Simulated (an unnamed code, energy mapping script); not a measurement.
## CrBr2 in a distorted CdI2 structure: J from the energies of magnetic orders

Wanted: the magnetic order of CrBr2 in a distorted CdI2 structure, its couplings and an estimate of its ordering temperature, by PBE+U (4.55 eV).

Method: PBE with U = 4.55 eV on Cr d, ortho-atomic projectors; plane waves, U on orthogonalised atomic orbitals unless named otherwise, collinear spin, no spin–orbit coupling, in the unnamed code.

### 1. The structure

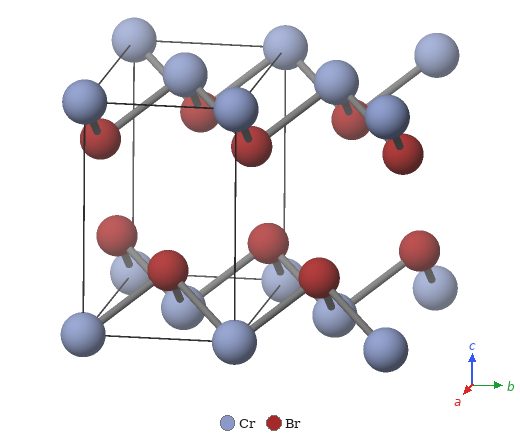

Start, viewed slightly off an axis; chromium light blue, bromine red. 1×2×1 cells are drawn. This picture shows the conventional cell, with its axes. Some periodic images of atoms are drawn too.

This cell was built for the study (CdI2 prototype, lattice guessed from radii), not taken from an experiment; the compound need not form in this structure.

The cell was relaxed beforehand in the unnamed code under PBE with U = 4.02 eV on Cr d, ortho-atomic projectors, D3(BJ) dispersion, from parallel moments.

A Hubbard U penalises fractional filling of the shell. It raises the cost of virtual hops to the neighbours, so couplings that rest on such hops usually weaken.

### 2. A first run with parallel moments

One run in the crystal's own cell, under PBEsol with U = 3.85 eV on Cr d, ortho-atomic projectors, shows which elements keep a moment. Transition or f elements with 0.3 μB or more enter the spin model; moments induced on other atoms do not.

input.yaml reads:

```yaml
crystal:
  lattice:
    - [3.80759586, -0.100960435, 0.05348657]
    - [-1.991282667, 3.448942757, 0.0]
    - [0.088252738, 0.050953628, 6.15533772]
  atoms:
    - { symbol: Cr, position: [0.0, 0.0, 0.0], spin: 3.0 }
    - { symbol: Br, position: [0.351325342, 0.675662671, 0.245491848] }
    - { symbol: Br, position: [0.648674658, 0.324337329, 0.754508152] }
magnetization:
  spin_polarized: true
kpoints:
  mp_grid: { grid: [8, 8, 4] }
hamiltonian:
  xc: pbesol
  hubbard:
    sites: [{ species: Cr, l: d, u_eff: 3.85 }]
    projectors: ortho-atomic
scf:
  occupations: { method: fermi_dirac, width: 0.05 }
output:
  eigenvalues: true
```

Run with:

```sh
dft run input.yaml --threads 4 --pin off --max-ram 8192MiB --backend cpu --events-out ev --progress --plain --runs-dir out
```

Numbers of over 12 decimals in the logs are rounded to 6 here.

Log:

```text
Engine: dft, aarch64-unknown-linux-gnu
Pseudopotentials: kind: paw
Pseudopotential: Cr, paw, valence charge 14, recommended cutoff 420 eV (normal), Cr.paw
Pseudopotential: Br, paw, valence charge 7, recommended cutoff 420 eV (normal), Br.paw
Functional definition: PBEsol
  exchange = pbesol_x
  correlation = pbesol_c
Crystal: 3 atoms, lattice volume = 79.574 Å³
Basis set: ecut = 420 eV, 1577 PW (Γ)
Bands: 20, of which v1, the nominal top of the filled ones, is band 14 counted from 1 (13 counted from 0)
Symmetry: 4 space group operations
Space group: C2/m (ITA 12), of the structure as read, at distance tolerance 4.3e-5 Å
Magnetic group: BNS 12.58 (UNI 65), of the structure as read, at distance tolerance 4.3e-5 Å
k-points: 78 of 256
Non-local potential: Cr, projectors of the file, l = 0: 3, l = 1: 2, l = 2: 3, l = 3: 1
Non-local potential: Br, projectors of the file, l = 0: 2, l = 1: 2, l = 2: 2
PAW form: soft (Blöchl's): semilocal exchange-correlation on the pseudo side does not see the compensation charge
PAW frozen core: Cr, regenerated for the run's functional, and the local potential with it (the file was generated under x = pbe(κ = 0.804, μ = 0.219515), c = pbe(β = 0.066725))
PAW frozen core: Br, regenerated for the run's functional, and the local potential with it (the file was generated under x = pbe(κ = 0.804, μ = 0.219515), c = pbe(β = 0.066725))
PAW one-centre angular grid: Cr, 590 points (default); XC on 64 Gauss nodes
PAW one-centre angular grid: Br, 110 points (default); XC on 64 Gauss nodes
Initial density: superposition of atomic densities (chi_scale 0.1, normalization cell, long waves kept (reshape's long-wave potential 0.15 eV rms))
Starting moments: Σ|m| = 3 μB on 1 of 3 sites
Initial wavefunctions: pseudopotential atomic-orbital guess
Functional: x = pbesol(κ = 0.804, μ = 0.123457), c = pbesol(β = 0.046)
SCF iter   1: F=—  HF=-8822.999994 eV  |F-HF|=—  |Δ(HF+E_count)|=         —  Δρ=8.04e-2 (↑8.04e-2 ↓2.10e-2)  dr2=1.14e1  dr2_m=1.20e0  M=4.000 μB ∫|m|=4.480 μB  β_m=1.00  ethr=3.10e-3  ⟨swp⟩=6.2  Hψ=15151  notcnv=0
preconditioner: auto → Kerker (q_TF=auto, 2.292 Å⁻¹)  [metal: Δε(μ)=0.013 eV  Ē_g=9.057 eV  σ=0.050 eV  W_gap=0.07  n_scr=22 (ndim 8)  ℏωp=18.6 eV  f_vac=0.023  D(μ)=2.05/eV (n_scr^D=20)]
spin=Collinear: Kerker preconditioning applied to the charge; magnetization (m = ρ↑ − ρ↓) channel mixes plain (no charge-response kernel on spin).
SCF iter   2: F=—  HF=-8821.930537 eV  |F-HF|=—  |Δ(HF+E_count)|=    1.07e0  Δρ=1.73e-2 (↑1.73e-2 ↓1.14e-2)  dr2=2.13e0  dr2_m=2.86e-2  M=4.000 μB ∫|m|=4.562 μB  β_m=1.00  ethr=3.10e-3  ⟨swp⟩=2.7  Hψ=7285  notcnv=0  defer=161
[...]
SCF iter  21: F=—  HF=-8822.455022 eV  |F-HF|=—  |Δ(HF+E_count)|=   1.03e-8  Δρ=5.38e-6 (↑5.38e-6 ↓3.54e-6)  dr2=1.78e-7  dr2_m=2.08e-9  M=4.000 μB ∫|m|=4.264 μB  β_m=0.97  ethr=2.02e-9  ⟨swp⟩=2.0  Hψ=4017  notcnv=0  defer=122
SCF iter  22: F=-8822.455022 eV  HF=-8822.455022 eV  |F-HF|=6.24e-10  |Δ(HF+E_count)|=   4.46e-8  Δρ=2.35e-6 (↑2.35e-6 ↓6.98e-7)  dr2=6.73e-9  dr2_m=7.62e-10  M=4.000 μB ∫|m|=4.264 μB  ethr=3.57e-10  ⟨swp⟩=5.9  Hψ=9280  notcnv=0
SCF 1 converged in 22 iterations: F = -8822.455022 eV  dr2 = 6.73e-9
[...]
Symmetry: 2 space group operations
k-points: 132 of 256
[...]
Starting moments: Σ|m| = 3 μB on 1 of 3 sites; this step starts from the density that it was given
[...]
spin=Collinear: Resta preconditioning applied to the charge; magnetization (m = ρ↑ − ρ↓) channel mixes plain (no charge-response kernel on spin).
[...]
an SCF along what the orbitals of the run's state read of its open shells (or to have them read: on a GPU, or by another smearing), with 2 of the crystal's symmetry operations given up (132 k-points in place of 78), reached no lower state that the run goes on to. This is no proof of a minimum
SCF converged after 22 iterations
Magnetization: 4.0000 μB (16.0000 up, 12.0000 down)
Absolute magnetization: 4.2629 μB (∫|ρ↑−ρ↓|, with the PAW one-centre terms)
Spin contamination: 0.0607 ħ² per cell (⟨S²⟩ above its minimum at these occupations)
Per-site moments (μB) at R_I (Å): [(3.604173, 1.052577), (-0.051639, 1.052577), (-0.051639, 1.052577)]
Free energy (F): -8822.455022 eV
Harris-Foulkes:  -8822.455022 eV  (|F-HF|=6.24e-10)
Internal energy: -8822.455018 eV  (E = F + TS)
E sigma→0 (E₀):  -8822.455020 eV
Entropy (-TS):   -0.000004 eV (-0.001 meV/atom)
Fermi energy:    5.481827 eV
--- Per-component energies (eV) ---
  E_band       = -355.016608
  E_kinetic    = 606.261411
  E_local      = -2911.781669  (includes V_loc(G=0)·N_el)
  E_nonlocal   = 228.566711
  E_hartree    = 1189.110676
  E_xc         = -658.207755
  E_vxc        = -380.628401  (∫ρ·V_xc dr)
  E_hubbard    = 1.027977  (on-site DFT+U / exact-exchange correction)
  E_vhub       = -6.856688  (the Hubbard potential's part of the band-sum identity)
  E_paw        = -5578.029435  (= ΣΔE_a)
  E_vpaw       = -268.796209  (= ΣTr[D̂ρ^β])
  E_aug_tail   = 0.000346  (compensation charges beyond the density's cutoff)
  E_ewald      = -1699.747821
  E_core_change = 0.344540  (= ΣΔE_core)
  E_smearing   = -0.000004  (= −TS)
  E_closure    = -0.000000  (closes the sum)
  Σ components = -8822.455022   (vs F -8822.455022, Δ=0.00e0)
--- Band table (eV; the first three rows and the last of 156) ---
  k-point 0 ↑: bands = [... 10 lower, 2.4056, 3.0092, 3.4560, 3.5793, 3.7872, 4.9416, 6.3547, 8.0718, ... 2 higher]
  k-point 1 ↑: bands = [... 10 lower, 2.3938, 2.8625, 3.2597, 3.4687, 3.5115, 5.0167, 6.4323, 8.7526, ... 2 higher]
  k-point 2 ↑: bands = [... 10 lower, 2.2633, 2.5065, 3.1283, 3.3879, 3.4489, 5.0868, 6.5003, 9.5628, ... 2 higher]
  k-point 77 ↓: bands = [... 10 lower, 2.6167, 2.6983, 8.8190, 9.2455, 9.6661, 9.7541, 10.2040, 10.4448, ... 2 higher]
Occupation matrices written to <dir>
```

It took 38 s on 4 threads of Arm Neoverse V1, shared host; peak memory 1.1 GiB; 2.2 min of CPU time.

Reading the cycles: dr2 is the Hartree energy of the density residual (eV), the measure of convergence; HF is the Harris–Foulkes estimate of the energy, which meets the free energy F at convergence.

Spin moment in the sphere by atom:

```csv
atom,spin moment in the sphere (μB)
Cr1,3.60
Br2,-0.05
Br3,-0.05
```

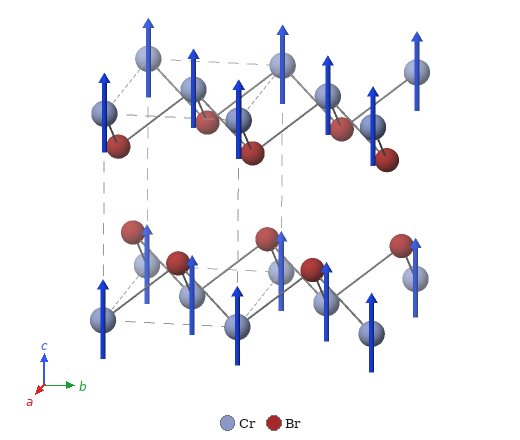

Spin moment in the sphere as arrows, the longest 3.60 μB. Up and down stand for the sign. Arrows give size and sign along the axis of quantisation, drawn up and down the page. 1×2×1 conventional cells are drawn. Some periodic images of atoms are drawn too.

The run ends ferromagnetic; Cr carries the moments.

### 3. One set of occupation matrices for all orders

A corrected shell can settle in several orbital fillings. One parallel run, with an occupation width a fifth wider than the orders use, therefore is to supply the occupation matrices. All orders start from them.

input.yaml, the sections that differ from step 2:

```yaml
hamiltonian:
  xc: pbe
  hubbard:
    sites: [{ species: Cr, l: d, u_eff: 4.55 }]
    projectors: ortho-atomic
scf:
  occupations: { method: fermi_dirac, width: 0.036 }
# crystal, magnetization, kpoints, output: as in step 2
```

Log:

```text
[...]
Crystal: 3 atoms, lattice volume = 79.574 Å³
Basis set: ecut = 420 eV, 1577 PW (Γ)
Bands: 20, of which v1, the nominal top of the filled ones, is band 14 counted from 1 (13 counted from 0)
Symmetry: 4 space group operations
[...]
k-points: 78 of 256
[...]
Starting moments: Σ|m| = 3 μB on 1 of 3 sites
[...]
SCF iter   1: F=—  HF=-8944.895262 eV  |F-HF|=—  |Δ(HF+E_count)|=         —  Δρ=8.39e-2 (↑8.39e-2 ↓2.06e-2)  dr2=1.11e1  dr2_m=1.36e0  M=4.000 μB ∫|m|=4.596 μB  β_m=1.00  ethr=3.10e-3  ⟨swp⟩=6.3  Hψ=15412  notcnv=0
[...]
SCF iter  16: F=—  HF=-8944.544317 eV  |F-HF|=—  |Δ(HF+E_count)|=   8.69e-4  Δρ=9.41e-4 (↑9.41e-4 ↓9.32e-5)  dr2=8.47e-4  dr2_m=1.88e-4  M=4.000 μB ∫|m|=4.279 μB  β_m=0.30  ethr=1.60e-7  ⟨swp⟩=2.5  Hψ=6595  notcnv=0  defer=118
[...]
spin-set hold released at iteration 16 (site moments' squared step at or under half its running peak, from the soft ceiling on): the magnetisation degrees of freedom join the quasi-Newton model from the next iteration; the mixer history was flushed
SCF iter  17: F=—  HF=-8944.545116 eV  |F-HF|=—  |Δ(HF+E_count)|=   7.99e-4  Δρ=7.58e-4 (↑7.58e-4 ↓1.13e-4)  dr2=5.98e-4  dr2_m=1.31e-4  M=4.000 μB ∫|m|=4.274 μB  β_m=0.58  ethr=1.60e-7  ⟨swp⟩=2.0  Hψ=5233  notcnv=0  defer=118
[...]
SCF iter  23: F=-8944.546501 eV  HF=-8944.546501 eV  |F-HF|=9.99e-10  |Δ(HF+E_count)|=   4.63e-8  Δρ=2.04e-6 (↑2.04e-6 ↓7.80e-7)  dr2=7.01e-9  dr2_m=4.94e-10  M=4.000 μB ∫|m|=4.249 μB  ethr=3.02e-10  ⟨swp⟩=1.3  Hψ=8432  notcnv=0
SCF 1 converged in 23 iterations: F = -8944.546501 eV  dr2 = 7.01e-9
[...]
Symmetry: 2 space group operations
k-points: 132 of 256
[...]
SCF converged after 23 iterations
an eigenvalue changed by more than its tolerance at an iteration that met the thresholds in force, so the SCF went on 1 time: the last check found none over its tolerance
Magnetization: 4.0000 μB (16.0000 up, 12.0000 down)
Absolute magnetization: 4.2480 μB (∫|ρ↑−ρ↓|, with the PAW one-centre terms)
[...]
Per-site moments (μB) at R_I (Å): [(3.611959, 1.052577), (-0.048108, 1.052577), (-0.048108, 1.052577)]
Free energy (F): -8944.546501 eV
[...]
Internal energy: -8944.546501 eV  (E = F + TS)
E sigma→0 (E₀):  -8944.546501 eV
Fermi energy:    5.595263 eV
[...]
--- Band table (eV; the first three rows and the last of 156) ---
  k-point 0 ↑: bands = [... 10 lower, 2.2765, 2.8825, 3.5793, 3.7020, 3.9095, 4.8925, 6.5917, 8.3303, ... 2 higher]
  k-point 1 ↑: bands = [... 10 lower, 2.2937, 2.8295, 3.3095, 3.5897, 3.6342, 4.9688, 6.6662, 8.9929, ... 2 higher]
  k-point 2 ↑: bands = [... 10 lower, 2.4157, 2.4473, 3.0144, 3.5120, 3.5727, 5.0390, 6.7317, 9.8163, ... 2 higher]
  k-point 77 ↓: bands = [... 10 lower, 2.7550, 2.8140, 9.1724, 9.5001, 10.0156, 10.1242, 10.5202, 10.6846, ... 2 higher]
Occupation matrices written to <dir>
```

It took 36 s on 4 threads; peak memory 1.1 GiB; 1.9 min of CPU time.

This step gave:

| Quantity | Value |
| --- | --- |
| final state | ferromagnetic |
| electrons in the corrected shells | 4.595 e |
| largest moment | 3.612 μB |

### 4. Run 1 (parallel; cell A, 6 atoms)

The parallel order is the zero of energy for this cell and mesh.

input.yaml reads:

```yaml
crystal:
  lattice:
    - [1.991282667, -3.448942757, 0.0]
    - [0.088252738, 0.050953628, 6.15533772]
    - [-5.623909053, -3.247021887, -0.10697314]
  atoms:
    - { symbol: Cr, position: [0.5, 0.0, 0.5], spin: 3.0 }
    - { symbol: Cr, position: [0.0, 0.0, 0.0], spin: 3.0 }
    - { symbol: Br, position: [0.0, 0.245491848, 0.324337329] }
    - { symbol: Br, position: [0.5, 0.245491848, 0.824337329] }
    - { symbol: Br, position: [0.5, 0.754508152, 0.175662671] }
    - { symbol: Br, position: [0.0, 0.754508152, 0.675662671] }
magnetization:
  spin_polarized: true
kpoints:
  mp_grid: { grid: [7, 4, 4] }
hamiltonian:
  xc: pbe
  hubbard:
    sites:
      - { species: Cr, l: d, u_eff: 4.55 }
      - { site: 0, l: d, u_eff: 4.55, starting_ns: [{ spin: up, occupation_matrix: cr1_major }, { spin: down, occupation_matrix: cr1_minor }] }
      - { site: 1, l: d, u_eff: 4.55, starting_ns: [{ spin: up, occupation_matrix: cr1_major }, { spin: down, occupation_matrix: cr1_minor }] }
    projectors: ortho-atomic
    occupation_matrices:
      cr1_major:
        matrix:
          - [0.994, -0.01, -0.006, -0.004, -0.007]
          - [-0.01, 0.651, -0.197, -0.138, -0.24]
          - [-0.006, -0.197, 0.879, -0.081, -0.138]
          - [-0.004, -0.138, -0.081, 0.939, -0.096]
          - [-0.007, -0.24, -0.138, -0.096, 0.828]
      cr1_minor:
        matrix:
          - [0.026, 0.005, 0.003, -0.001, -0.002]
          - [0.005, 0.092, 0.018, 0.014, 0.049]
          - [0.003, 0.018, 0.071, 0.033, 0.014]
          - [-0.001, 0.014, 0.033, 0.054, 0.006]
          - [-0.002, 0.049, 0.014, 0.006, 0.061]
scf:
  occupations: { method: fermi_dirac, width: 0.03 }
output:
  eigenvalues: true
  write_density: true
  write_potential: true
  elf: true
  volumetric_format: npy
```

Log:

```text
Warning: crystal.symmetry: narrowed to the stabiliser of the occupation matrices — unitary ops 8 → 4; lowered by the specified shells (site 0, l: d), (site 1, l: d); largest admitted image defect 4.4e-16, smallest excluded 4.0e-4 — at a rounding scale rather than a splitting's, so precision (not physics) most likely lowered the group: (i) a fixed point transcribed at too few decimals — re-emit the block at full precision (to 7 decimals or more, rounded to nearest) from a symmetrised source (a converged report's `n_mat` / `n_mat_spinor`) (of a frozen-density pass: in the run whose state it reads); [rest of the remark cut]
[...]
Crystal: 6 atoms, lattice volume = 159.148 Å³
Basis set: ecut = 420 eV, 3131 PW (Γ)
Bands: 38, of which v1, the nominal top of the filled ones, is band 28 counted from 1 (27 counted from 0)
Symmetry: 4 space group operations
k-points: 58 of 112
[...]
Starting moments: Σ|m| = 6 μB on 2 of 6 sites
[...]
SCF iter   1: F=—  HF=-17889.939537 eV  |F-HF|=—  |Δ(HF+E_count)|=         —  Δρ=6.62e-2 (↑6.62e-2 ↓2.08e-2)  dr2=1.24e1  dr2_m=2.01e0  M=8.000 μB ∫|m|=8.620 μB  β_m=1.00  ethr=3.10e-3  ⟨swp⟩=8.8  Hψ=20152  notcnv=0
[...]
SCF iter  14: F=-17889.093015 eV  HF=-17889.093015 eV  |F-HF|=5.44e-9  |Δ(HF+E_count)|=   1.59e-8  Δρ=1.58e-6 (↑1.58e-6 ↓3.94e-7)  dr2=9.02e-9  dr2_m=7.50e-10  M=8.000 μB ∫|m|=8.498 μB  ethr=8.06e-12  ⟨swp⟩=1.4  Hψ=12875  notcnv=0
SCF 1 converged in 14 iterations: F = -17889.093015 eV  dr2 = 9.02e-9
[...]
SCF converged after 14 iterations
[...]
Magnetization: 8.0000 μB (32.0000 up, 24.0000 down)
Absolute magnetization: 8.4959 μB (∫|ρ↑−ρ↓|, with the PAW one-centre terms)
[...]
Per-site moments (μB) at R_I (Å): [(3.611942, 1.052577), (3.611942, 1.052577), (-0.048097, 1.052577), (-0.048097, 1.052577), (-0.048097, 1.052577), (-0.048097, 1.052577)]
Free energy (F): -17889.093015 eV
[...]
Internal energy: -17889.093015 eV  (E = F + TS)
E sigma→0 (E₀):  -17889.093015 eV
Fermi energy:    5.596235 eV
[...]
--- Specified on-site occupations, and those of the state reported ---
  electrons in the specified blocks: 9.1900 specified, 9.1891 found
  site 0 (l=d) ↓: largest change of an orbital's occupation 0.0009; electrons 0.3040 specified, 0.3033 found; spectral distance 0.0008
[...]
site 0 (l=d) ↑: largest change of an orbital's occupation 0.0008; electrons 4.2910 specified, 4.2912 found; spectral distance 0.0009
[...]
--- Band table (eV; the first three rows and the last of 116) ---
  k-point 0 ↑: bands = [... 24 lower, 2.2765, 2.8826, 3.0969, 3.5794, 3.7020, 3.9095, 4.8925, 4.9412, ... 6 higher]
  k-point 1 ↑: bands = [... 24 lower, 2.7766, 2.7819, 3.1895, 3.2518, 3.6657, 3.8551, 4.8175, 4.8960, ... 6 higher]
  k-point 2 ↑: bands = [... 24 lower, 2.8091, 2.8091, 3.3558, 3.3558, 3.5738, 3.5738, 4.8049, 4.8049, ... 6 higher]
  k-point 57 ↓: bands = [... 24 lower, 9.0535, 9.0719, 9.1486, 9.3353, 9.9549, 10.0606, 10.4216, 10.5280, ... 6 higher]
Occupation matrices written to <dir>
```

It took 31 s on 4 threads; peak memory 0.89 GiB.

Spin moment in the sphere by atom:

| atom | spin moment in the sphere (μB) |
| --- | --- |
| Cr1 | 3.61 |
| Cr2 | 3.61 |
| Br3 | -0.05 |
| Br4 | -0.05 |
| Br5 | -0.05 |
| Br6 | -0.05 |

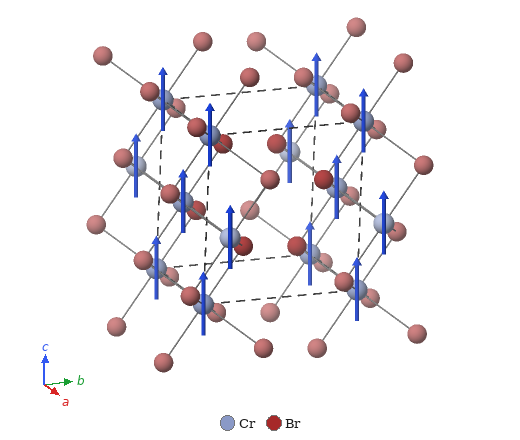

Spin moment in the sphere as arrows, the longest 3.61 μB. Up and down stand for the sign. Arrows give size and sign along the axis of quantisation, drawn up and down the page. Some periodic images of atoms are drawn too.

The run ends ferromagnetic.

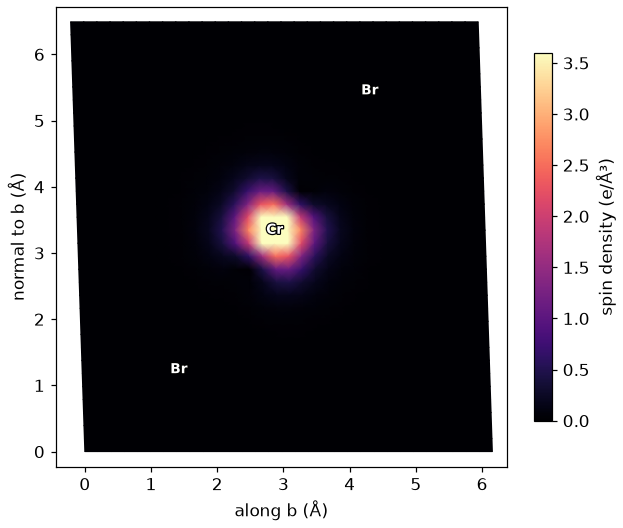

Spin density in the bc plane at fractional x = 0.000, with atoms of Cr and Br within 0.2 Å of it. The map starts off the cell's origin, so that atoms lie inside it.

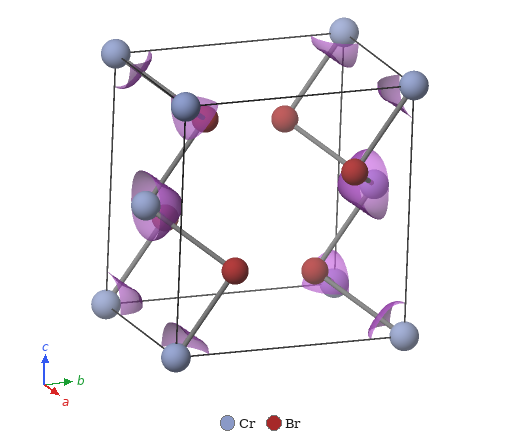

Surface of spin density = 0.33 e/Å³, which holds about 70 % of the integral of its size.

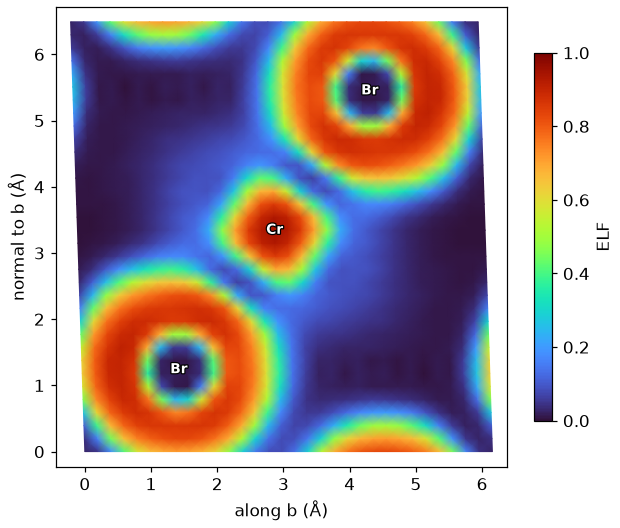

ELF in the bc plane at fractional x = 0.000, with atoms of Cr and Br within 0.2 Å of it. It is the smooth field of the valence electrons, not physical close to the nuclei. The map starts off the cell's origin, so that atoms lie inside it.

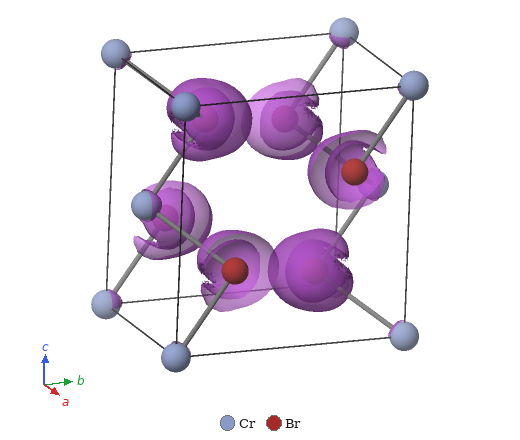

Surface of ELF = 0.85.

(Continued in part 2 of 3.)

[Logs and program files are shortened in this print: banners, set-up blocks, solver, clock and traceback lines can be left out without a mark of their own.]

[Logs are printed without paths, hosts, clocks, repeated set-up lines and the standing remarks that a program may print on its own settings, such as how far it seeks lower states.]

[Hosts, paths, dates, database ids (printed as entryN), source tags and the programs' standing remarks are cut or masked in the printed files.]

[Where a cell is said to come from a database of computed structures, the database is the Materials Project.]
